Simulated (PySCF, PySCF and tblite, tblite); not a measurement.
**C6H8N2: a path driven as pyramidal inversion, and NMR exchange**

How fast is pyramidal inversion in C6H8N2 (`C#C[C@H](C#N)CCN`), and when do the exchanging lines merge?

Programs: PySCF 2.14.0 with density-fitted response routines of our own, and tblite 0.8.0. All values are computed, except where a source is named. Atoms count from 0 throughout.

### Step 1. The molecule as given

16 atoms, charge 0, multiplicity 1; geometry from: force field or distance geometry start.

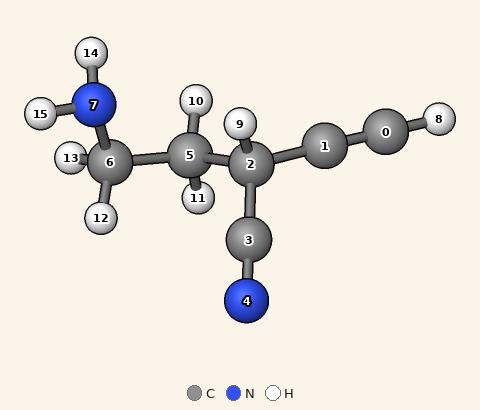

The starting geometry (carbon grey, nitrogen blue, hydrogen white), atoms numbered.

### Step 2. GFN2-xTB relaxation, start minimum

The job: settings as JSON, then the geometry in Å.

```
{"job": {"xc": "GFN2-xTB", "basis": "xTB", "kind": "relax"}, "charge": 0, "multiplicity": 1}
C      3.333900     0.472200    -0.510000
C      2.196400     0.506300    -0.095100
C      0.822900     0.536400     0.439900
C      0.732600     0.048300     1.817000
N      0.655800    -0.367100     2.918900
C     -0.106800    -0.283500    -0.494500
C     -1.589400    -0.169500    -0.159200
N     -2.051800     1.205900    -0.281000
H      4.329900     0.448000    -0.878200
H      0.488100     1.587800     0.432700
H      0.047000     0.031600    -1.535200
H      0.179700    -1.346700    -0.451600
H     -1.790100    -0.527200     0.871400
H     -2.161100    -0.813500    -0.836400
H     -2.055400     1.485700    -1.266300
H     -3.039400     1.251400     0.016100
```

The run is started by

```bash
$ OMP_NUM_THREADS=1 python ens_run.py task.json out
```

One launch serves the whole session.

What it wrote:

```text
step      E/eV     max force
  0    -615.94622    4.378
  1    -615.53416   14.419
  2    -616.05466    1.498
  3    -616.06596    1.697
  4    -616.09325    1.056
  5    -616.10515    0.568
  6    -616.11175    0.161
  7    -616.11407    0.219
  8    -616.11836    0.311
  9    -616.12148    0.227
 10    -616.12455    0.117
 11    -616.12698    0.120
 12    -616.12922    0.167
 13    -616.13106    0.148
 14    -616.13263    0.106
 15    -616.13417    0.098
 16    -616.13581    0.118
 17    -616.13731    0.114
 18    -616.13835    0.078
 19    -616.13895    0.068
 20    -616.13934    0.061
 21    -616.13969    0.056
 22    -616.14002    0.052
 23    -616.14027    0.041
 24    -616.14045    0.038
 25    -616.14061    0.031
 26    -616.14079    0.037
 27    -616.14102    0.042
 28    -616.14128    0.036
 29    -616.14153    0.036
 30    -616.14174    0.031
 31    -616.14193    0.037
 32    -616.14215    0.040
 33    -616.14241    0.045
 34    -616.14272    0.051
 35    -616.14304    0.040
 36    -616.14332    0.042
 37    -616.14356    0.037
 38    -616.14375    0.034
 39    -616.14389    0.027
 40    -616.14398    0.022
 41    -616.14405    0.021
 42    -616.14411    0.021
 43    -616.14417    0.021
 44    -616.14422    0.016
 45    -616.14426    0.013
 46    -616.14428    0.013
 47    -616.14431    0.015
 48    -616.14433    0.013
 49    -616.14435    0.012
 50    -616.14437    0.009
 51    -616.14439    0.013
 52    -616.14441    0.014
 53    -616.14443    0.011
 54    -616.14445    0.009
 55    -616.14446    0.009
 56    -616.14448    0.015
 57    -616.14452    0.022
 58    -616.14457    0.025
 59    -616.14462    0.018
 60    -616.14466    0.017
 61    -616.14469    0.017
 62    -616.14472    0.018
 63    -616.14476    0.017
 64    -616.14479    0.014
 65    -616.14482    0.019
 66    -616.14483    0.032
 67    -616.14485    0.019
 68    -616.14487    0.037
 69    -616.14488    0.040
 70    -616.14491    0.013
 71    -616.14493    0.020
 72    -616.14496    0.037
 73    -616.14501    0.044
 74    -616.14506    0.033
 75    -616.14511    0.024
 76    -616.14515    0.034
 77    -616.14519    0.039
 78    -616.14522    0.026
 79    -616.14523    0.008
 80    -616.14523    0.008
 81    -616.14524    0.014
 82    -616.14525    0.017
 83    -616.14526    0.013
 84    -616.14527    0.006
 85    -616.14528    0.013
 86    -616.14529    0.020
 87    -616.14530    0.021
 88    -616.14532    0.014
 89    -616.14534    0.013
 90    -616.14535    0.018
 91    -616.14536    0.015
 92    -616.14537    0.007
 93    -616.14537    0.004
 94    -616.14537    0.008
 95    -616.14537    0.009
 96    -616.14537    0.005
 97    -616.14538    0.002
```

The energy fell by 0.199 eV, and the atoms moved 0.12 Å (root mean square).

### Step 3. Relaxed scan, inversion

The job: settings as JSON, then the geometry in Å.

```
{"job": {"xc": "GFN2-xTB", "basis": "xTB", "coordinate": [["t", [15, 6, 14, 7], 0.3333333333333333], ["t", [6, 14, 15, 7], 0.3333333333333333], ["t", [14, 15, 6, 7], 0.3333333333333333]], "kind": "drive"}, "charge": 0, "multiplicity": 1}
C      3.268554     0.554848    -0.459536
C      2.137619     0.548554    -0.069937
C      0.764097     0.503880     0.403525
C      0.757546    -0.020214     1.753068
N      0.755694    -0.454323     2.810211
C     -0.126341    -0.362005    -0.508554
C     -1.598798    -0.167403    -0.148275
N     -1.959277     1.232033    -0.322491
H      4.258221     0.578591    -0.805906
H      0.342429     1.517930     0.425248
H      0.042798    -0.059383    -1.544801
H      0.146607    -1.414183    -0.408603
H     -1.751278    -0.422313     0.904745
H     -2.209156    -0.856578    -0.755596
H     -1.940368     1.480433    -1.306890
H     -2.895945     1.406207     0.022382
```

What it wrote:

```text
point  coordinate     E/eV
  0     27.600     -616.10547
  1     19.000     -616.02016
  2      9.700     -615.93765
  3      0.000     -615.90323
  4     -9.500     -615.92598
  5    -18.700     -615.99163
  6    -27.300     -616.05954
  7    -35.000     -616.08453
```

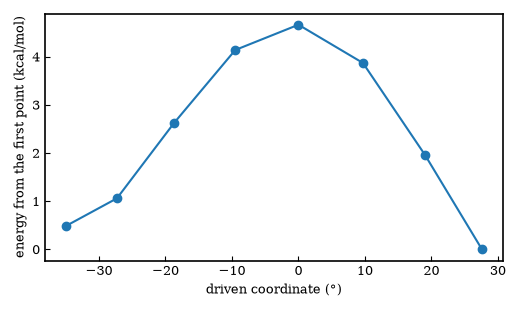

Energy along the scan.

### Step 4. Nudged elastic band, leg 1

The job, as its differences from that of step 3:

```diff
@@ -1,2 +1,2 @@
-{"job": {"xc": "GFN2-xTB", "basis": "xTB", "coordinate": [["t", [15, 6, 14, 7], 0.3333333333333333], ["t", [6, 14, 15, 7], 0.3333333333333333], ["t", [14, 15, 6, 7], 0.3333333333333333]], "kind": "drive"}, "charge": 0, "multiplicity": 1}
+{"job": {"xc": "GFN2-xTB", "basis": "xTB", "kind": "neb"}, "charge": 0, "multiplicity": 1}
 C      3.268554     0.554848    -0.459536
```

What it wrote:

```text
image   E - E0 / eV
  0       0.0000
  1       0.0055
  2       0.0352
  3       0.2423
  4       0.1110
  5       0.0636
  6       0.0580
```

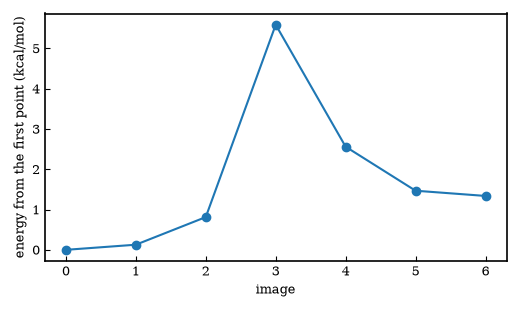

Energy along the band.

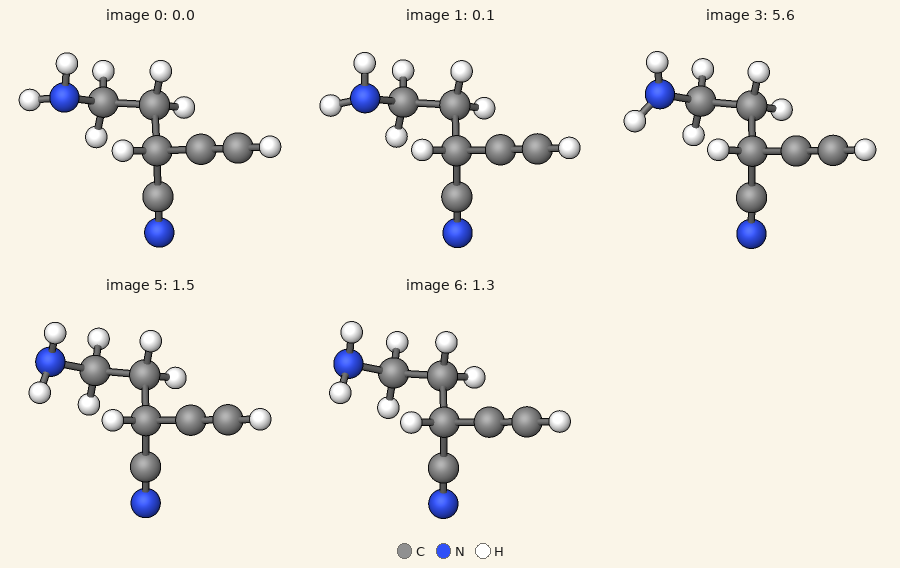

Images along the band, with energies in kcal/mol.

### Step 5. Saddle search, leg 1

The job: settings as JSON, then the geometry in Å.

```
{"job": {"xc": "GFN2-xTB", "basis": "xTB", "kind": "saddle"}, "charge": 0, "multiplicity": 1}
C      3.252787     0.323426    -0.429413
C      2.115814     0.308365    -0.058327
C      0.732491     0.256146     0.385910
C      0.702572    -0.229384     1.749424
N      0.679294    -0.628593     2.819902
C     -0.118441    -0.648528    -0.524613
C     -1.618333    -0.488921    -0.208913
N     -2.091592     0.845636    -0.402591
H      4.248029     0.350734    -0.758929
H      0.305489     1.269206     0.368645
H      0.062914    -0.360188    -1.562607
H      0.181256    -1.690758    -0.399422
H     -1.801245    -0.774605     0.829719
H     -2.173826    -1.185094    -0.852727
H     -2.139186     1.226655    -1.324648
H     -2.338022     1.425905     0.368590
```

What it wrote:

```text
step      E/eV     max force
  0    -615.90306   0.0417
  1    -615.90457   0.1406
  2    -615.90385   0.0174
  3    -615.90461   0.0698
  4    -615.90418   0.0102
  5    -615.90459   0.0083
  6    -615.90499   0.0121
  7    -615.90512   0.0190
  8    -615.90513   0.0000
lowest wavenumbers (cm-1): -742.8 46.2 93.8 117.4 137.4 188.5
```

Point group C1; 1 imaginary mode, 743i cm⁻¹, carried by H15, H14, N7. Steps downhill from it reached both ends.

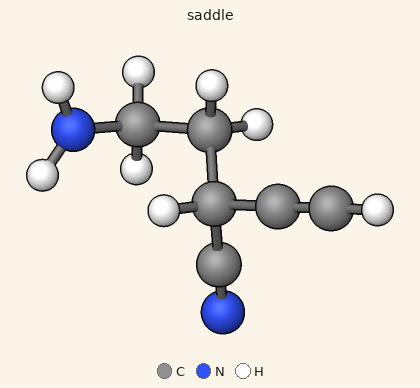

The saddle point.

### Step 6. Shieldings, start: PBE0/pcSseg-1

The job: settings as JSON, then the geometry in Å.

```
{"job": {"kind": "nmr", "xc": "PBE0", "basis": "pcSseg-1", "pop": false}, "charge": 0, "multiplicity": 1}
C      3.268554     0.554848    -0.459536
C      2.137619     0.548554    -0.069937
C      0.764097     0.503880     0.403525
C      0.757546    -0.020214     1.753068
N      0.755694    -0.454323     2.810211
C     -0.126341    -0.362005    -0.508554
C     -1.598798    -0.167403    -0.148275
N     -1.959277     1.232033    -0.322491
H      4.258221     0.578591    -0.805906
H      0.342429     1.517930     0.425248
H      0.042798    -0.059383    -1.544801
H      0.146607    -1.414183    -0.408603
H     -1.751278    -0.422313     0.904745
H     -2.209156    -0.856578    -0.755596
H     -1.940368     1.480433    -1.306890
H     -2.895945     1.406207     0.022382
```

What it wrote:

```text
coarse grid: 13600 points
cycle   1  E = -342.2829763005  dE =  1.089e+00  |g| = 5.750e-01  |ddm| = 3.794e+00
cycle   2  E = -342.1340179067  dE =  1.490e-01  |g| = 1.021e+00  |ddm| = 1.391e+00
cycle   3  E = -342.3503501804  dE = -2.163e-01  |g| = 2.269e-01  |ddm| = 8.629e-01
cycle   4  E = -342.3614530627  dE = -1.110e-02  |g| = 6.095e-02  |ddm| = 2.082e-01
cycle   5  E = -342.3621296022  dE = -6.765e-04  |g| = 2.575e-02  |ddm| = 5.515e-02
cycle   6  E = -342.3622657729  dE = -1.362e-04  |g| = 9.152e-03  |ddm| = 2.342e-02
cycle   7  E = -342.3622854439  dE = -1.967e-05  |g| = 1.774e-03  |ddm| = 7.799e-03
cycle   8  E = -342.3622861129  dE = -6.689e-07  |g| = 3.549e-04  |ddm| = 1.837e-03
final grid: 132208 points
cycle   9  E = -342.4075720076  dE = -4.264e-05  |g| = 7.474e-03  |ddm| = 4.832e-02
cycle  10  E = -342.4075679077  dE =  4.100e-06  |g| = 8.715e-03  |ddm| = 1.481e-02
cycle  11  E = -342.4075851922  dE = -1.728e-05  |g| = 1.610e-03  |ddm| = 7.878e-03
cycle  12  E = -342.4075857287  dE = -5.365e-07  |g| = 6.030e-04  |ddm| = 1.473e-03
cycle  13  E = -342.4075858093  dE = -8.063e-08  |g| = 1.669e-04  |ddm| = 5.330e-04
cycle  14  E = -342.4075858139  dE = -4.547e-09  |g| = 9.099e-05  |ddm| = 1.698e-04
cycle  15  E = -342.4075858156  dE = -1.727e-09  |g| = 1.735e-05  |ddm| = 7.295e-05
cycle  16  E = -342.4075858157  dE = -6.389e-11  |g| = 4.664e-06  |ddm| = 1.680e-05
converged SCF energy = -342.4075858157

GIAO shielding tensors (ppm)
atom      isotropic    diamagn.    paramagn.     s11        s22        s33       span
  0 C      108.742     256.782    -148.039     36.307     39.325    250.596    214.289
  1 C      102.307     257.675    -155.368      0.045      9.229    297.646    297.601
  2 C      169.425     243.546     -74.120    151.982    173.032    183.262     31.280
  3 C       64.176     260.472    -196.296    -53.880    -48.178    294.586    348.466
  4 N      -31.031     339.257    -370.288   -196.423   -191.414    294.744    491.166
  5 C      144.756     246.124    -101.368    129.917    143.186    161.166     31.249
  6 C      143.871     245.006    -101.136    126.884    143.133    161.595     34.711
  7 N      232.275     313.275     -81.000    189.613    246.042    261.171     71.558
  8 H       30.031      33.536      -3.505     24.843     24.874     40.377     15.534
  9 H       27.077      25.984       1.093     22.279     26.878     32.075      9.796
 10 H       30.035      30.963      -0.928     25.463     29.887     34.755      9.292
 11 H       29.596      30.507      -0.911     25.761     28.808     34.220      8.459
 12 H       28.792      30.251      -1.459     24.756     28.360     33.261      8.505
 13 H       28.351      29.208      -0.857     22.287     27.652     35.114     12.827
 14 H       31.686      30.178       1.508     24.746     29.391     40.922     16.176
 15 H       30.721      28.699       2.022     23.211     27.319     41.633     18.422
```

Run time: 18 s. Hardware: 1 thread of AMD EPYC 7B13, shared host; peak memory 0.87 GiB.

Key values: HOMO -7.34 eV, LUMO 0.42 eV; dipole 4.78 D.

[end of part 1 of 2]
